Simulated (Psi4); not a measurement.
Run report: SiH3O, single-point calculation

- system: SiH3O, multiplicity 2
- method: M06-2X/def2-SVP, UKS (Psi4 1.11)

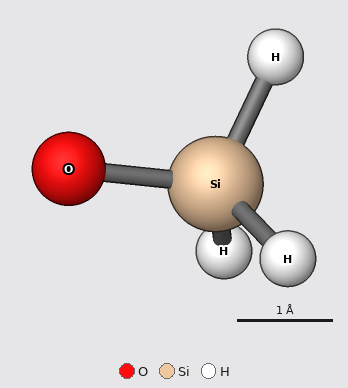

The structure as given in the input (ball-and-stick view, seen at a tilt). Bond lengths as drawn: H–Si 1.49 Å and O–Si 1.62 Å.

**Summary**

| quantity | value |
| --- | --- |
| outcome | converged |
| total energy | −366.242162 hartree |
| basis functions | 47 |
| ⟨S²⟩ | 0.754 |
| dipole moment | 1.39 D |
| hardware | 1 thread of Intel Xeon (Granite Rapids), 32 GiB of memory available, shared host |
| wall time | 11 s |
| peak memory | 0.55 GiB |

**Input (job.dat)**
```
memory 1600 mb

molecule molecule1 {
  0 2
  O
  Si 1 1.620681
  H 2 1.487814 1 110.11374
  H 2 1.489477 3 108.43918 1 121.418
  H 2 1.487649 3 108.78048 4 117.68303
  symmetry c1
}

set {
  reference uks
}

e_tot, wfn = energy("m06-2x/def2-SVP", return_wfn=True)
print_variables()
```

Run as:
```bash
psi4 job.dat job.out -n 1
```

**What the program printed**
```
Psi4 1.11 release

   => Loading Basis Set <=

    Name: DEF2-SVP
    Role: ORBITAL
    Keyword: BASIS

         ---------------------------------------------------------
                                   SCF
                              UKS Reference
                        1 Threads,   1525 MiB Core
         ---------------------------------------------------------

  ==> Geometry <==

    Molecular point group: c1
    Full point group: C1

    Geometry (in Angstrom), charge = 0, multiplicity = 2:

       Center              X                  Y                   Z               Mass
    ------------   -----------------  -----------------  -----------------  -----------------
         O           -0.000058078839     0.000063108051    -1.102443292672    15.994914619570
         SI          -0.000058078839     0.000063108051     0.518237707328    27.976926534650
         H           -0.000058078839    -1.397011812999     1.029874456953     1.007825032230
         H           -1.205900130934     0.695743806429     1.047874417568     1.007825032230
         H            1.208492214568     0.698514575047     1.032699837869     1.007825032230

  Running in c1 symmetry.

  Rotational constants: A =      2.86502  B =      0.50869  C =      0.50848 [cm^-1]
  Rotational constants: A =  85891.20299  B =  15250.22844  C =  15243.83086 [MHz]
  Nuclear repulsion =   57.132896305058502

  Charge       = 0
  Multiplicity = 2
  Electrons    = 25
  Nalpha       = 13
  Nbeta        = 12

  ==> Algorithm <==

  SCF Algorithm Type is DF.
  DIIS enabled.
  MOM disabled.
  Fractional occupation disabled.
  Guess Type is SAD.
  Energy threshold   = 1.00e-06
  Density threshold  = 1.00e-06
  Integral threshold = 1.00e-12

  ==> Primary Basis <==

  Basis Set: DEF2-SVP
    Blend: DEF2-SVP
    Number of shells: 23
    Number of basis functions: 47
    Number of Cartesian functions: 49
    Spherical Harmonics?: true
    Max angular momentum: 2

  ==> DFT Potential <==

   => LibXC <=

    Version 7.1.2

   => Composite Functional: M06-2X <=

    Deriv               =              1
    GGA                 =           TRUE
    Meta                =           TRUE

    Exchange Hybrid     =           TRUE
    MP2 Hybrid          =          FALSE

   => Exchange Functionals <=

    1.0000   XC_HYB_MGGA_X_M06_2X

   => Exact (HF) Exchange <=

    0.5400               HF

   => Correlation Functionals <=

    1.0000   XC_MGGA_C_M06_2X

   => LibXC Density Thresholds  <==

    XC_MGGA_C_M06_2X:  1.00E-12
    XC_HYB_MGGA_X_M06_2X:  1.00E-15

   => Molecular Quadrature <=

    Radial Scheme          =       TREUTLER
    Pruning Scheme         =           NONE
    Nuclear Scheme         =       TREUTLER

    Blocking Scheme        =         OCTREE
    BS radius alpha        =              1
    Pruning alpha          =              1
    Radial Points          =             75
    Spherical Points       =            302
    Total Points           =         108927
    Total Blocks           =            875
    Max Points             =            256
    Max Functions          =             47
    Weights Tolerance      =       1.00E-15

   => Loading Basis Set <=

    Name: (DEF2-SVP AUX)
    Role: JKFIT
    Keyword: DF_BASIS_SCF

  ==> Integral Setup <==

  DFHelper Memory: AOs need 0.005 GiB; user supplied 0.777 GiB.
  SCF_SUBTYPE=INCORE selected. In-core MEM_DF algorithm will be used.
  Using in-core AOs.

  ==> MemDFJK: Density-Fitted J/K Matrices <==

    J tasked:                   Yes
    K tasked:                   Yes
    wK tasked:                   No
    Memory [MiB]:               796
    Algorithm:                 Core
    Schwarz Cutoff:           1E-12
    Mask sparsity (%):       0.0905
    Fitting Condition:        1E-10

   => Auxiliary Basis Set <=

  Basis Set: (DEF2-SVP AUX)
    Blend: DEF2-UNIVERSAL-JKFIT
    Number of shells: 81
    Number of basis functions: 259
    Number of Cartesian functions: 308
    Spherical Harmonics?: true
    Max angular momentum: 4

  Cached 100.0% of DFT collocation blocks in 0.340 [GiB].

  Minimum eigenvalue in the overlap matrix is 1.6541365215E-02.
  Reciprocal condition number of the overlap matrix is 4.0847302065E-03.
    Using symmetric orthogonalization.

  ==> Pre-Iterations <==

  SCF Guess: Superposition of Atomic Densities via on-the-fly atomic UHF (no occupation information).

   -------------------------
    Irrep   Nso     Nmo
   -------------------------
     A         47      47
   -------------------------
    Total      47      47
   -------------------------

  ==> Iterations <==

                           Total Energy        Delta E     RMS |[F,P]|

   @DF-UKS iter SAD:  -365.64529998968840   -3.65645e+02   0.00000e+00
   @DF-UKS iter   1:  -366.03300985406690   -3.87710e-01   1.23365e-02 DIIS/ADIIS
   @DF-UKS iter   2:  -365.67598271922986    3.57027e-01   2.33870e-02 DIIS/ADIIS
   @DF-UKS iter   3:  -366.22308006939528   -5.47097e-01   3.01200e-03 DIIS/ADIIS
   @DF-UKS iter   4:  -366.23795536707172   -1.48753e-02   1.07025e-03 DIIS/ADIIS
   @DF-UKS iter   5:  -366.24148630976197   -3.53094e-03   3.24646e-04 DIIS/ADIIS
   @DF-UKS iter   6:  -366.24212261024883   -6.36300e-04   1.25800e-04 DIIS/ADIIS
   @DF-UKS iter   7:  -366.24215748754938   -3.48773e-05   4.93866e-05 DIIS
   @DF-UKS iter   8:  -366.24216742863871   -9.94109e-06   8.53996e-06 DIIS
   @DF-UKS iter   9:  -366.24216785655994   -4.27921e-07   3.37368e-06 DIIS
   @DF-UKS iter  10:  -366.24216797634585   -1.19786e-07   2.63613e-06 DIIS
   @DF-UKS iter  11:  -366.24216810574831   -1.29402e-07   1.81200e-06 DIIS
   @DF-UKS iter  12:  -366.24216820382213   -9.80738e-08   1.43858e-06 DIIS
   @DF-UKS iter  13:  -366.24216825155725   -4.77351e-08   1.38046e-06 DIIS
   @DF-UKS iter  14:  -366.24216828075623   -2.91990e-08   1.37977e-06 DIIS
   @DF-UKS iter  15:  -366.24216827314086    7.61537e-09   1.37899e-06 DIIS
   @DF-UKS iter  16:  -366.24216818662330    8.65176e-08   1.37104e-06 DIIS
   @DF-UKS iter  17:  -366.24216461886471    3.56776e-06   3.08882e-06 DIIS
   @DF-UKS iter  18:  -366.24216516084311   -5.41978e-07   2.14441e-06 DIIS
   @DF-UKS iter  19:  -366.24216284675953    2.31408e-06   7.71344e-06 DIIS
   @DF-UKS iter  20:  -366.24216242402497    4.22735e-07   1.05060e-05 DIIS
   @DF-UKS iter  21:  -366.24216264413315   -2.20108e-07   8.59652e-06 DIIS
   @DF-UKS iter  22:  -366.24216214660385    4.97529e-07   7.44596e-06 DIIS
   @DF-UKS iter  23:  -366.24216164863799    4.97966e-07   8.00359e-06 DIIS
   @DF-UKS iter  24:  -366.24216164385768    4.78030e-09   7.63925e-06 DIIS
   @DF-UKS iter  25:  -366.24216170373688   -5.98792e-08   5.53129e-06 DIIS
   @DF-UKS iter  26:  -366.24216176704465   -6.33078e-08   8.61930e-07 DIIS
  Energy and wave function converged.

  ==> Post-Iterations <==

   Electrons on quadrature grid:
      Nalpha   =   13.0000036452 ; deviation = 3.645e-06
      Nbeta    =   12.0000010362 ; deviation = 1.036e-06
      Ntotal   =   25.0000046814 ; deviation = 4.681e-06

   @Spin Contamination Metric:   4.130981832E-03
   @S^2 Expected:                7.500000000E-01
   @S^2 Observed:                7.541309818E-01
   @S   Expected:                5.000000000E-01
   @S   Observed:                5.000000000E-01

    Orbital Energies [Eh]
    ---------------------

    Alpha Occupied:

       1A    -67.037688     2A    -19.687945     3A     -5.580191
       4A     -3.893581     5A     -3.891895     6A     -3.891334
       7A     -1.112228     8A     -0.618751     9A     -0.524168
      10A     -0.484673    11A     -0.478508    12A     -0.409310
      13A     -0.386433

    Alpha Virtual:

      14A      0.060172    15A      0.110155    16A      0.116082
      17A      0.142150    18A      0.231980    19A      0.337898
      20A      0.343058    21A      0.488205    22A      0.493150
      23A      0.498458    24A      0.540019    25A      0.543157
      26A      0.625049    27A      0.848485    28A      0.955133
      29A      0.964601    30A      1.042372    31A      1.083475
      32A      1.116432    33A      1.251439    34A      1.423485
      35A      1.546163    36A      1.555404    37A      1.719625
      38A      1.737221    39A      1.742770    40A      1.990979
      41A      2.151174    42A      2.162289    43A      2.646886
      44A      2.648171    45A      2.757363    46A      2.800212
      47A      3.183658

    Beta Occupied:

       1A    -67.038151     2A    -19.672638     3A     -5.580576
       4A     -3.894150     5A     -3.892578     6A     -3.891585
       7A     -1.038853     8A     -0.607052     9A     -0.459454
      10A     -0.457479    11A     -0.426717    12A     -0.370135

    Beta Virtual:

      13A     -0.124149    14A      0.060145    15A      0.117423
      16A      0.129038    17A      0.144986    18A      0.232504
      19A      0.337627    20A      0.343449    21A      0.493974
      22A      0.500891    23A      0.507136    24A      0.537372
      25A      0.542197    26A      0.627566    27A      0.857372
      28A      0.960075    29A      0.965356    30A      1.097855
      31A      1.118141    32A      1.131731    33A      1.276316
      34A      1.422951    35A      1.547176    36A      1.554946
      37A      1.719777    38A      1.735526    39A      1.742782
      40A      1.991020    41A      2.153597    42A      2.162508
      43A      2.704313    44A      2.729041    45A      2.809144
      46A      2.819685    47A      3.217137

    Final Occupation by Irrep:
              A
    DOCC [    12 ]
    SOCC [     1 ]
    NA   [    13 ]
    NB   [    12 ]

  @DF-UKS Final Energy:  -366.24216176704465

   => Energetics <=

    Nuclear Repulsion Energy =             57.1328963050585017
    One-Electron Energy =                -619.5782350590379792
    Two-Electron Energy =                 210.7405458316066529
    DFT Exchange-Correlation Energy =     -14.5373688446717626
    Empirical Dispersion Energy =           0.0000000000000000
    VV10 Nonlocal Energy =                  0.0000000000000000
    Total Energy =                       -366.2421617670446494

  UHF NO Occupations:
  HONO-2 :   11  A 1.9996499
  HONO-1 :   12  A 1.9988507
  HONO-0 :   13  A 1.0000000
  LUNO+0 :   14  A 0.0011493
  LUNO+1 :   15  A 0.0003501
  LUNO+2 :   16  A 0.0003131
  LUNO+3 :   17  A 0.0002194

Computation Completed

Properties will be evaluated at   0.000000,   0.000000,   0.000000 [a0]

Properties computed using the SCF density matrix

 Multipole Moments:

 ------------------------------------------------------------------------------------
     Multipole            Electronic (a.u.)      Nuclear  (a.u.)        Total (a.u.)
 ------------------------------------------------------------------------------------

 L = 1.  Multiply by 2.5417464519 to convert [e a0] to [Debye]
 Dipole X            :         -0.0773390            0.0023740           -0.0749650
 Dipole Y            :          0.0643204           -0.0025796            0.0617408
 Dipole Z            :         -2.3826189            2.9219517            0.5393328
 Magnitude           :                                                    0.5480069

 ------------------------------------------------------------------------------------

	total time  =         10 seconds =       0.17 minutes

  Variable Map:
  ----------------------------------------------------------------------------
  "CURRENT ENERGY"              =>    -366.242161767045
  "CURRENT REFERENCE ENERGY"    =>    -366.242161767045
  "DD SOLVATION ENERGY"         =>       0.000000000000
  "DFT FUNCTIONAL TOTAL ENERGY" =>    -366.242161767045
  "DFT TOTAL ENERGY"            =>    -366.242161767045
  "DFT VV10 ENERGY"             =>       0.000000000000
  "DFT XC ENERGY"               =>     -14.537368844672
  "GRID ELECTRONS ALPHA"        =>      13.000003645234
  "GRID ELECTRONS BETA"         =>      12.000001036188
  "GRID ELECTRONS TOTAL"        =>      25.000004681422
  "NUCLEAR REPULSION ENERGY"    =>      57.132896305059
  "ONE-ELECTRON ENERGY"         =>    -619.578235059038
  "PCM POLARIZATION ENERGY"     =>       0.000000000000
  "PE ENERGY"                   =>       0.000000000000
  "SCF ITERATION ENERGY"        =>    -366.242161767045
  "SCF ITERATIONS"              =>      26.000000000000
  "SCF TOTAL ENERGY"            =>    -366.242161767045
  "TWO-ELECTRON ENERGY"         =>     210.740545831607
  "XC GRID RADIAL POINTS"       =>      75.000000000000
  "XC GRID SPHERICAL POINTS"    =>     302.000000000000
  "XC GRID TOTAL POINTS"        =>  108927.000000000000

  Array Variable Map:
  ----------------------------------------------------------------------------
  "CURRENT DIPOLE"              =>      -0.074964964224 ... 0.539332835340 1 by 3
  "SCF DIPOLE"                  =>      -0.074964964224 ... 0.539332835340 1 by 3
  "SCF TOTAL ENERGIES"          =>    -365.645299989688 ... -366.242161767045 1 by 27

    Psi4 run time: 0:00:09.30
```
